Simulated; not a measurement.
## Alpha-Ga2S3 ferroelectric layer monolayer in a perpendicular field

Wanted: the out-of-plane response of the alpha-Ga2S3 ferroelectric layer monolayer. A positive field points along +c.

Method: plane-wave DFT, PBE-D3(BJ), built-in PAW.

### Step 1. The structure

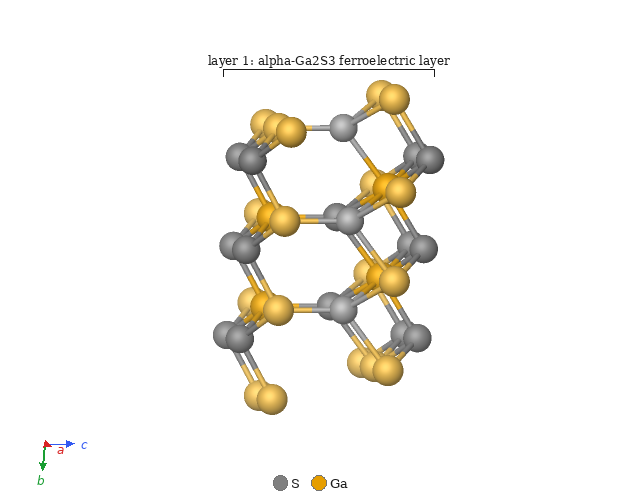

The cell as given, from the side, with the c axis across the page (sulfur grey, gallium orange). 1×2×1 cells are drawn. Some periodic images of atoms are drawn too.

The cell holds 5 atoms: 3 S and 2 Ga. Its edges and angles: a = 3.650 Å, b = 3.650 Å, c = 43.404 Å, α = 90.0°, β = 90.0°, γ = 120.0°. Vacuum lies along c.

### Step 2. Relaxation

The starting cell is a guess, so the in-plane lattice and the atoms are relaxed first, with the slab cut off from its images along the normal.

input.yaml

```yaml
crystal:
  lattice:
    - [3.65, 0.0, 0.0]
    - [-1.825, 3.1609927238, 0.0]
    - [0.0, 0.0, 43.4042854862]
  atoms:
    - { symbol: S, position: [0.0, 0.0, 0.4285291139] }
    - { symbol: Ga, position: [0.3333333333, 0.6666666667, 0.454505918] }
    - { symbol: S, position: [0.3333333333, 0.6666666667, 0.5068049013] }
    - { symbol: Ga, position: [0.6666666667, 0.3333333333, 0.5426718865] }
    - { symbol: S, position: [0.0, 0.0, 0.5714708861] }
  periodic: [true, true, false]
kpoints:
  mp_grid: { grid: [12, 12, 1] }
hamiltonian:
  xc: pbe
  dispersion: d3bj
scf:
  occupations: { method: fermi_dirac, width: 0.05 }
  convergence: { dr2_threshold: 1.0e-09 }
relax:
  f_tol: 0.004
  max_steps: 90
  cell: {}
output:
  write_potential: true
  write_density: true
  volumetric_format: npy
```

Command:

```sh
dft run input.yaml --threads 2 --pin off --max-ram 3072MiB --backend cpu --events-out ev --progress --plain --runs-dir out
```

Numbers of over 12 decimals in the logs are rounded to 6 here.

The program printed:

```text
Warning: relax.cell: scf.convergence.dr2_threshold = 1e-9 eV is looser than the 1.90418979045e-10 eV advised for a relaxation that steers and ends on the stress (1e-10 eV for each atom of the cell: 5, times the square of relax.cell.stress_2d_tol = 0.05 N/m over 16.2 Å (the atoms' height at the walk's start and 5 Å past either face), 3.086e-2 GPa, over a crystal's default 0.05). What an SCF threshold leaves in a stress goes as its square root, and in the free energy as the threshold itself, and one threshold admits the most on a small cell: [figures from the program's tests cut] Set scf.convergence.dr2_threshold to 1.90418979045e-10 eV or tighter. [rest of the remark cut]
Engine: dft, aarch64-unknown-linux-gnu
Pseudopotentials: kind: paw
Pseudopotential: S, paw, valence charge 6, recommended cutoff 420 eV (normal), S.paw
Pseudopotential: Ga, paw, valence charge 13, recommended cutoff 420 eV (normal), Ga.paw
Functional definition: PBE
  parameter kappa = 0.804
  parameter beta = 0.066725
  exchange = pbe_x(kappa = kappa, mu = beta*pi^2/3)
  correlation = pbe_c(beta = beta)
Crystal: 5 atoms, lattice volume = 500.782 Å³
Basis set: ecut = 420 eV, 9649 PW (Γ), exchange–correlation on 50×50×600 points (8 copies of the dense FFT grid, shifted against one another)
Bands: 27, of which v1, the nominal top of the filled ones, is band 22 counted from 1 (21 counted from 0)
Symmetry: 6 space group operations
Space group: P3m1 (ITA 156), of the structure as read, at distance tolerance 7.9e-5 Å
k-points: 19 of 144 (time reversal used)
Non-local potential: S, projectors of the file, l = 0: 2, l = 1: 2, l = 2: 2
Non-local potential: Ga, projectors of the file, l = 0: 2, l = 1: 2, l = 2: 3, l = 3: 1
PAW form: soft (Blöchl's): semilocal exchange-correlation on the pseudo side does not see the compensation charge
PAW one-centre angular grid: S, 110 points (default); XC on 64 Gauss nodes
PAW one-centre angular grid: Ga, 590 points (default); XC on 64 Gauss nodes
Initial density: superposition of atomic densities (neutral atoms: chi_scale 0, normalization atom), corrected by the library's trained network
Initial wavefunctions: pseudopotential atomic-orbital guess
Functional: x = pbe(κ = 0.804, μ = 0.219515), c = pbe(β = 0.066725)
SCF iter   1: F=—  HF=-10276.291381 eV  |F-HF|=—  |Δ(HF+E_count)|=         —  Δρ=9.28e-4  dr2=5.02e-2  ethr=1.77e-3  ⟨swp⟩=12.2  Hψ=3593  notcnv=0
preconditioner: auto → Resta (q_TF=auto, 1.819 Å⁻¹)  ε∞=1.7  [insulator: Δε(μ)=1.601 eV  Ē_g=13.443 eV  σ=0.050 eV  W_gap=1.00  n_scr=24 (ndim 8)  ℏωp=11.0 eV  f_vac=0.771  D(μ)=0.00/eV (n_scr^D=0)  ε∞_Penn≈1.7  vacuum switching on, ρ_ref=1.3e-2 e/Å³]
SCF iter   2: F=—  HF=-10276.308723 eV  |F-HF|=—  |Δ(HF+E_count)|=   1.73e-2  Δρ=1.80e-3  dr2=2.57e-1  ethr=1.14e-4  ⟨swp⟩=4.8  Hψ=1361  notcnv=0  defer=11
SCF iter   3: F=—  HF=-10276.285986 eV  |F-HF|=—  |Δ(HF+E_count)|=   2.27e-2  Δρ=3.08e-4  dr2=1.40e-3  ethr=1.14e-4  ⟨swp⟩=3.7  Hψ=873  notcnv=0  defer=9
SCF iter   4: F=—  HF=-10276.286183 eV  |F-HF|=—  |Δ(HF+E_count)|=   1.97e-4  Δρ=1.64e-4  dr2=3.36e-4  ethr=3.18e-6  ⟨swp⟩=3.3  Hψ=1446  notcnv=0  defer=8
SCF iter   5: F=—  HF=-10276.286330 eV  |F-HF|=—  |Δ(HF+E_count)|=   1.47e-4  Δρ=6.06e-5  dr2=1.21e-5  ethr=7.65e-7  ⟨swp⟩=2.4  Hψ=728  notcnv=0  defer=8
SCF iter   6: F=—  HF=-10276.286300 eV  |F-HF|=—  |Δ(HF+E_count)|=   2.98e-5  Δρ=3.28e-5  dr2=3.63e-6  ethr=2.75e-8  ⟨swp⟩=2.8  Hψ=1092  notcnv=0  defer=8
SCF iter   7: F=—  HF=-10276.286293 eV  |F-HF|=—  |Δ(HF+E_count)|=   6.42e-6  Δρ=8.00e-6  dr2=3.44e-7  ethr=8.25e-9  ⟨swp⟩=3.3  Hψ=1209  notcnv=0  defer=8
SCF iter   8: F=—  HF=-10276.286294 eV  |F-HF|=—  |Δ(HF+E_count)|=   3.99e-7  Δρ=2.24e-6  dr2=2.76e-8  ethr=7.83e-10  ⟨swp⟩=2.9  Hψ=1078  notcnv=0  defer=8
SCF iter   9: F=—  HF=-10276.286294 eV  |F-HF|=—  |Δ(HF+E_count)|=   6.96e-8  Δρ=9.50e-7  dr2=9.02e-9  ethr=6.28e-11  ⟨swp⟩=2.7  Hψ=1082  notcnv=0  defer=8
SCF iter  10: F=-10276.286294 eV  HF=-10276.286294 eV  |F-HF|=4.97e-9  |Δ(HF+E_count)|=   1.74e-8  Δρ=2.91e-7  dr2=6.09e-10  ethr=2.27e-12  ⟨swp⟩=8.7  Hψ=4531  notcnv=0
SCF 1 converged in 10 iterations: F = -10276.286294 eV  dr2 = 6.09e-10
  greatest PAW one-centre occupation: 0.996 electrons in one spin orbital (limit 2), on the Ga atom at site 3 (counted from 0), in its partial waves of l = 2
relax step   1: F+E_penalty+E_count = -10276.28629396 eV  Δ(F+E_penalty+E_count) = +0.000e0 eV  max|allowed force component| = 1.054e0 eV/Å  Δτ_max = 0.0000 Å  P = -3.413 N/m  Ω = 500.782 Å³  fix = [c, alpha, beta]  reactions: c +0.000 N/m  (10 SCF iters, accepted)
Crystal: 5 atoms, lattice volume = 501.247 Å³
Basis set: ecut = 420 eV, 9673 PW (Γ), exchange–correlation on 50×50×600 points (8 copies of the dense FFT grid, shifted against one another)
Initial density: handed on by an earlier stage of this run
Initial wavefunctions: those handed on with the density
iter 1 solved again at ethr=1.50e-4 eV; its pass at ethr=3.10e-3 eV (dr2=6.59e-2 eV) is discarded
SCF iter   1: F=—  HF=-10276.412238 eV  |F-HF|=—  |Δ(HF+E_count)|=         —  Δρ=4.78e-3  dr2=7.33e-2  ethr=1.50e-4  ⟨swp⟩=2.1  Hψ=3867  notcnv=0
preconditioner: auto → Resta (q_TF=auto, 1.819 Å⁻¹)  ε∞=1.6  [insulator: Δε(μ)=1.637 eV  Ē_g=13.675 eV  σ=0.050 eV  W_gap=1.00  n_scr=24 (ndim 8)  ℏωp=11.0 eV  f_vac=0.779  D(μ)=0.00/eV (n_scr^D=0)  ε∞_Penn≈1.6  vacuum switching on, ρ_ref=1.4e-2 e/Å³]
SCF iter   2: F=—  HF=-10276.401788 eV  |F-HF|=—  |Δ(HF+E_count)|=   1.04e-2  Δρ=2.17e-3  dr2=2.02e-2  ethr=1.50e-4  ⟨swp⟩=3.7  Hψ=1029  notcnv=0  defer=2
SCF iter   3: F=—  HF=-10276.401275 eV  |F-HF|=—  |Δ(HF+E_count)|=   5.14e-4  Δρ=1.24e-3  dr2=1.76e-2  ethr=4.58e-5  ⟨swp⟩=3.7  Hψ=1018  notcnv=0  defer=3
SCF iter   4: F=—  HF=-10276.400168 eV  |F-HF|=—  |Δ(HF+E_count)|=   1.11e-3  Δρ=4.31e-4  dr2=9.98e-3  ethr=4.01e-5  ⟨swp⟩=2.8  Hψ=832  notcnv=0  defer=11
SCF iter   5: F=—  HF=-10276.399224 eV  |F-HF|=—  |Δ(HF+E_count)|=   9.44e-4  Δρ=1.71e-4  dr2=1.16e-4  ethr=2.27e-5  ⟨swp⟩=2.1  Hψ=633  notcnv=0  defer=11
SCF iter   6: F=—  HF=-10276.399275 eV  |F-HF|=—  |Δ(HF+E_count)|=   5.09e-5  Δρ=8.46e-5  dr2=2.98e-5  ethr=2.64e-7  ⟨swp⟩=3.2  Hψ=1066  notcnv=0  defer=11
SCF iter   7: F=—  HF=-10276.399254 eV  |F-HF|=—  |Δ(HF+E_count)|=   2.09e-5  Δρ=1.95e-5  dr2=1.37e-6  ethr=6.78e-8  ⟨swp⟩=2.8  Hψ=983  notcnv=0  defer=11
SCF iter   8: F=—  HF=-10276.399234 eV  |F-HF|=—  |Δ(HF+E_count)|=   2.05e-5  Δρ=4.89e-6  dr2=2.38e-7  ethr=3.12e-9  ⟨swp⟩=3.1  Hψ=1127  notcnv=0  defer=13
[...]
SCF iter   7: F=—  HF=-10276.428641 eV  |F-HF|=—  |Δ(HF+E_count)|=   4.72e-6  Δρ=1.08e-5  dr2=9.77e-7  ethr=1.47e-8  ⟨swp⟩=3.0  Hψ=984  notcnv=0  defer=1
SCF iter   8: F=—  HF=-10276.428617 eV  |F-HF|=—  |Δ(HF+E_count)|=   2.36e-5  Δρ=3.60e-6  dr2=4.47e-8  ethr=2.22e-9  ⟨swp⟩=2.6  Hψ=985  notcnv=0  defer=1
SCF iter   9: F=—  HF=-10276.428617 eV  |F-HF|=—  |Δ(HF+E_count)|=   2.62e-8  Δρ=1.35e-6  dr2=7.19e-9  ethr=1.02e-10  ⟨swp⟩=3.1  Hψ=1137  notcnv=0  defer=1
SCF iter  10: F=-10276.428617 eV  HF=-10276.428617 eV  |F-HF|=1.98e-10  |Δ(HF+E_count)|=   1.52e-9  Δρ=2.92e-7  dr2=3.04e-10  ethr=2.27e-12  ⟨swp⟩=9.5  Hψ=4667  notcnv=0
SCF 3 converged in 10 iterations: F = -10276.428617 eV  dr2 = 3.04e-10
relax step   3: F+E_penalty+E_count = -10276.42861709 eV  Δ(F+E_penalty+E_count) = -2.938e-2 eV  max|allowed force component| = 9.875e-2 eV/Å  Δτ_max = 0.0497 Å  P = -0.670 N/m  Ω = 493.268 Å³  energy of the carried Pulay correction = +2.995e-4 eV  fix = [c, alpha, beta]  reactions: c -0.000 N/m  (10 SCF iters, accepted)
[...]
relax step   4: F+E_penalty+E_count = -10276.43145577 eV  Δ(F+E_penalty+E_count) = -2.839e-3 eV  max|allowed force component| = 2.954e-2 eV/Å  Δτ_max = 0.0084 Å  P = -0.079 N/m  Ω = 489.041 Å³  energy of the carried Pulay correction = +4.699e-4 eV  fix = [c, alpha, beta]  reactions: c -0.000 N/m  (9 SCF iters, accepted)
[...]
relax step   5: F+E_penalty+E_count = -10276.43130169 eV  Δ(F+E_penalty+E_count) = +1.541e-4 eV  max|allowed force component| = 7.355e-2 eV/Å  Δτ_max = 0.0053 Å  P = -0.098 N/m  Ω = 488.550 Å³  energy of the carried Pulay correction = +4.898e-4 eV  fix = [c, alpha, beta]  (8 SCF iters, rejected (line search))
[...]
relax step   6: F+E_penalty+E_count = -10276.43161384 eV  Δ(F+E_penalty+E_count) = -1.581e-4 eV  max|allowed force component| = 7.020e-3 eV/Å  Δτ_max = 0.0027 Å  P = -0.017 N/m  Ω = 488.476 Å³  energy of the carried Pulay correction = +4.928e-4 eV  fix = [c, alpha, beta]  reactions: c -0.000 N/m  (8 SCF iters, accepted)
[...]
relax step   7: F+E_penalty+E_count = -10276.43161978 eV  Δ(F+E_penalty+E_count) = -5.937e-6 eV  max|allowed force component| = 1.281e-3 eV/Å  Δτ_max = 0.0003 Å  P = -0.002 N/m  Ω = 488.388 Å³  energy of the carried Pulay correction = +4.963e-4 eV  fix = [c, alpha, beta]  reactions: c -0.000 N/m  (6 SCF iters, accepted)
Initial wavefunctions: pseudopotential atomic-orbital guess (no wavefunctions were taken with the density)
iter 1 solved again at ethr=4.11e-7 eV; its pass at ethr=3.10e-3 eV (dr2=1.81e-4 eV) is discarded
SCF iter   1: F=—  HF=-10276.431200 eV  |F-HF|=—  |Δ(HF+E_count)|=         —  Δρ=1.23e-5  dr2=2.49e-7  ethr=4.11e-7  ⟨swp⟩=5.1  Hψ=5942  notcnv=0
eigensolver tolerance schedule: the retry pair's looser diagonalisation over-reported the residual by 725.98 of it (diagonalisation noise at 0.11 of the residual, at the tolerance the schedule requests for it); recorded, not acted on — ethr = c·dr2/N_el stays at c = 1.0e-1
SCF iter   2: F=—  HF=-10276.431101 eV  |F-HF|=—  |Δ(HF+E_count)|=   9.95e-5  Δρ=1.09e-5  dr2=2.51e-7  ethr=5.66e-10  ⟨swp⟩=3.9  Hψ=1501  notcnv=0
SCF iter   3: F=—  HF=-10276.431101 eV  |F-HF|=—  |Δ(HF+E_count)|=   9.00e-8  Δρ=1.90e-6  dr2=9.31e-8  ethr=5.66e-10  ⟨swp⟩=2.0  Hψ=860  notcnv=0
SCF iter   4: F=—  HF=-10276.431101 eV  |F-HF|=—  |Δ(HF+E_count)|=   6.56e-9  Δρ=1.69e-6  dr2=2.10e-7  ethr=2.12e-10  ⟨swp⟩=2.7  Hψ=1054  notcnv=0
SCF iter   5: F=—  HF=-10276.431101 eV  |F-HF|=—  |Δ(HF+E_count)|=   2.13e-8  Δρ=3.70e-7  dr2=1.92e-9  ethr=2.12e-10  ⟨swp⟩=2.4  Hψ=675  notcnv=0
SCF iter   6: F=-10276.431101 eV  HF=-10276.431101 eV  |F-HF|=3.44e-10  |Δ(HF+E_count)|=  2.98e-10  Δρ=2.00e-7  dr2=1.96e-10  ethr=2.27e-12  ⟨swp⟩=15.6  Hψ=4875  notcnv=0
SCF 8 converged in 6 iterations: F = -10276.431101 eV  dr2 = 1.96e-10
relax step   8: F+E_penalty+E_count = -10276.43110093 eV  Δ(F+E_penalty+E_count) = +5.189e-4 eV  max|allowed force component| = 1.305e-3 eV/Å  Δτ_max = 0.0000 Å  P = -0.000 N/m  Ω = 488.388 Å³  fix = [c, alpha, beta]  reactions: c -0.000 N/m  stress off target by 9.69e-5 N/m on what of the cell is left free  SCF on the basis re-selected at this cell (its energy is not comparable with the rows above)  (6 SCF iters)
basis re-selected at this cell: Δ(F+E_penalty+E_count) = +5.189e-4 eV, ΔP = +0.002 N/m vs the last step (what re-selecting the basis moved, of the pressure what is left beyond the Pulay correction that the steps carried, after the strain that the cell walked since its last selection, with what the two solves' SCF thresholds leave and, on support functions, any second-order correction that the steps lacked; it is no m [...]
WARN: The output density's exchange-correlation potential varies sharply where the density is thin. Do not read a vacuum level from v_tot or v_xc, or from such a field of the output density. On a cell that repeats whose density bears no net charge and no dipole along the vacuum's axis use v_es (v_loc + v_h of the components); under efield.dipole_correction with no amplitude use v_es + v_field, which holds any externa [...]
SCF converged after 6 iterations
Free energy (F): -10276.431101 eV
Harris-Foulkes:  -10276.431101 eV  (|F-HF|=3.44e-10)
Internal energy: -10276.431101 eV  (E = F + TS)
E sigma→0 (E₀):  -10276.431101 eV
Fermi energy:    -5.146152 eV
--- Per-component energies (eV) ---
  E_band       = -685.388802
  E_kinetic    = 551.146133
  E_local      = -134545.181289  (includes V_loc(G=0)·N_el)
  E_nonlocal   = 941.110760
  E_hartree    = 66796.523504
  E_xc         = -427.603265
  E_vxc        = -376.052481  (∫ρ·V_xc dr)
  E_paw        = -5785.725362  (= ΣΔE_a)
  E_vpaw       = -849.457161  (= ΣTr[D̂ρ^β])
  E_aug_tail   = -0.000211  (compensation charges beyond the density's cutoff)
  E_ewald      = 62194.506238
  E_disp       = -1.207611  (pairwise vdW)
  E_smearing   = -0.000000  (= −TS)
  E_closure    = -0.000000  (closes the sum)
  Σ components = -10276.431101   (vs F -10276.431101, Δ=0.00e0)
--- Forces (eV/Å), atoms counted from 1 ---
  atom   1  S     -0.00000000     0.00000000     0.00041972
  atom   2  Ga     0.00000000    -0.00000000    -0.00130549
  atom   3  S     -0.00000000     0.00000000     0.00105577
  atom   4  Ga     0.00000000     0.00000000    -0.00018710
  atom   5  S      0.00000000    -0.00000000     0.00001594
  max |Σ_I F_I| component: 1.16e-6 eV/Å
--- 2D stress c σ (N/m, compression-positive) ---
       -0.000097      -0.000000       0.000000
       -0.000000      -0.000097      -0.000000
        0.000000      -0.000000      -0.000000
  P = ½ c Tr σ = -0.0001 N/m
--- Band table (eV; the first three rows and the last of 19) ---
  k-point 0: bands = [... 18 lower, -6.3804, -6.3804, -6.2699, -6.2699, -4.2987, -2.9637, -1.5581, -1.1508, ... 1 higher]
  k-point 1: bands = [... 18 lower, -6.9400, -6.6807, -6.4378, -6.1159, -3.9126, -2.6542, -1.4832, -1.1432, ... 1 higher]
  k-point 2: bands = [... 18 lower, -7.2689, -7.1044, -6.8528, -6.0724, -3.4136, -2.5565, -1.7556, -0.7714, ... 1 higher]
  k-point 18: bands = [... 18 lower, -8.8535, -8.5249, -7.9901, -6.4805, -3.5436, -2.7806, -1.3266, -0.3807, ... 1 higher]
  the weakly bound empty levels are not read free of the cell's end (no_gap_told)
--- Relaxed structure (7 steps of the walk, 6 accepted, 1 SCFs on fresh bases) ---
  F+E_penalty+E_count = -10276.43110093 eV   max|allowed force component| = 1.305e-3 eV/Å   (the final SCF, on the basis selected at the relaxed cell)
  cell:  # Å, volume = 488.3882 Å³
    - [3.604549, 0, 0]
    - [-1.802275, 3.121631, 0]
    - [0, 0, 43.4042854862]
  atoms:
    - { symbol: S, position: [-1.4802973661453342e-17, -3.3306690739077814e-17, 0.431367] }
    - { symbol: Ga, position: [0.333333, 0.666667, 0.455812] }
    - { symbol: S, position: [0.333333, 0.666667, 0.506554] }
    - { symbol: Ga, position: [0.666667, 0.333333, 0.541917] }
    - { symbol: S, position: [-1.4802973661453342e-17, -3.3306690739077814e-17, 0.568332] }
```

The job ended after 1.8 min (2 threads of Arm Neoverse V1, shared host; peak memory 0.7 GiB; 3.6 min of CPU time).

Relaxation path:

```csv
step,energy less that of the first step (eV),largest force component (eV/Å),volume (Å³)
1,0.0000,1.0536,500.78
2,-0.1129,0.5835,501.25
3,-0.1423,0.0987,493.27
4,-0.1452,0.0295,489.04
5,-0.1450,0.0735,488.55
6,-0.1453,0.0070,488.48
7,-0.1453,0.0013,488.39
8*,-0.1448,0.0013,488.39
```

Relaxation steps marked * repeat the geometry before them on a plane-wave basis chosen anew for their cell, so energy and pressure can jump there. Relaxation step 5 was tried and not accepted.

The run keeps the 6 symmetry operations that it works with, so distortions that break them were not tested.

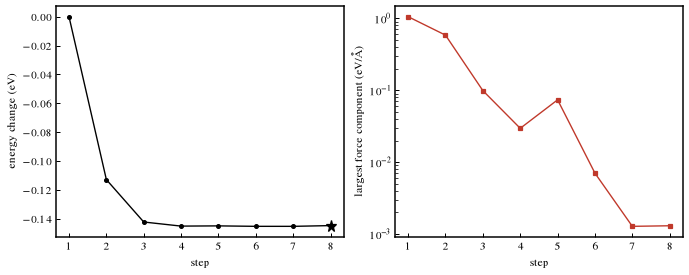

Energy and largest force along the relaxation. Stars mark steps on a basis chosen anew.

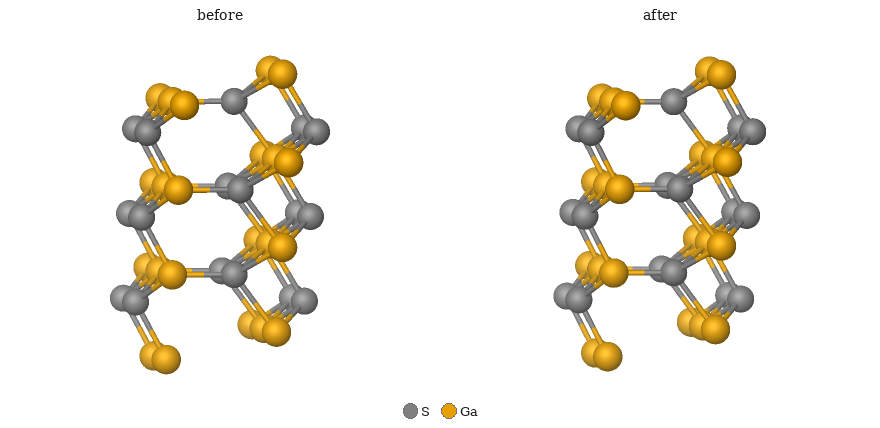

The structure before and after the relaxation, drawn at the same scale.

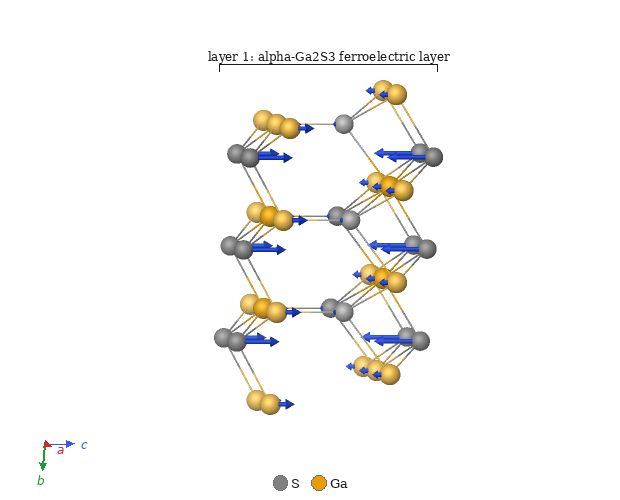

Displacements in the relaxation, exaggerated, measured against the changing cell; the longest in the cell stands for 0.14 Å. 1×2×1 cells are drawn. Some periodic images of atoms are drawn too.

| cell as run | before | after | change |
| --- | --- | --- | --- |
| a (Å) | 3.650 | 3.605 | -1.2 % |
| b (Å) | 3.650 | 3.605 | -1.2 % |

The atoms that moved most (Å, along periodic axes as changes of fractional coordinates times the final cell, across vacuum about the mean position):

```
atom     dx     dy      dz  length
  S5  0.000  0.000  -0.136   0.136
  S1  0.000  0.000   0.123   0.123
 Ga2  0.000  0.000   0.057   0.057
 Ga4  0.000  0.000  -0.033   0.033
  S3  0.000  0.000  -0.011   0.011
```

Final coordinates:

```xyz
5
Lattice="3.6045 0.0000 0.0000 -1.8023 3.1216 0.0000 0.0000 0.0000 43.4043" Properties=species:S:1:pos:R:3
S     0.0000    0.0000   18.7232
Ga    0.0000    2.0811   19.7842
S     0.0000    2.0811   21.9866
Ga    1.8023    1.0405   23.5215
S     0.0000    0.0000   24.6681
```

The lattice constant a goes from 3.650 to 3.605 Å.

(Continued in part 2 of 2.)

[Logs are printed without paths, hosts, clocks, repeated set-up lines and the standing remarks that a program may print on its own settings, such as how far it seeks lower states.]

[Hosts, paths, dates, database ids (printed as entryN), source tags and the programs' standing remarks are cut or masked in the printed files.]

[Maps of the electrostatic potential energy from the program leave out the sawtooth potential of an applied field or a dipole correction, so their vacuum need not be flat; planar profiles and work functions include it.]
